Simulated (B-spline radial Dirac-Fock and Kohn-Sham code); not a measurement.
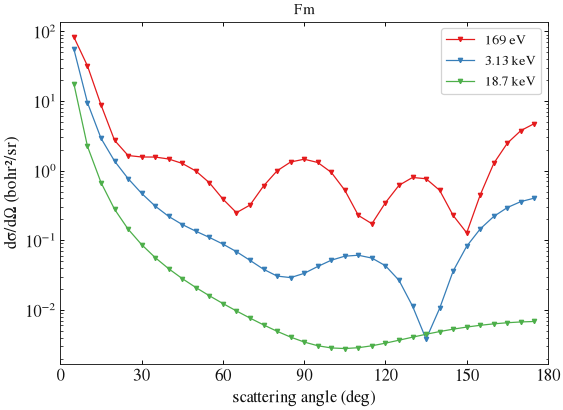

Fig. 1. Differential cross section for elastic electron scattering against angle at 169 eV, 3.13 keV and 18.7 keV, computed at the marked angles. It refers to atomic Fm. Level of theory: Dirac partial waves in the static Dirac–Fock field with Furness–McCarthy exchange, no polarisation or absorption; calculated with a B-spline radial code.

At 169 eV the cross section is 82.5 bohr²/sr at 5°, 1.5 at 90° and 4.7 at 175°, with minima near 65°, 115° and 150°; the integral is 19.5 bohr². At 3.13 keV the cross section is 55.2 bohr²/sr at 5°, 0.034 at 90° and 0.40 at 175°, with minima near 85° and 135°; the integral is 7.10 bohr². At 18.7 keV the cross section is 17.5 bohr²/sr at 5°, 0.0035 at 90° and 0.0068 at 175°, with a minimum near 105°; the integral is 2.79 bohr². The model is rough under about 200 eV.
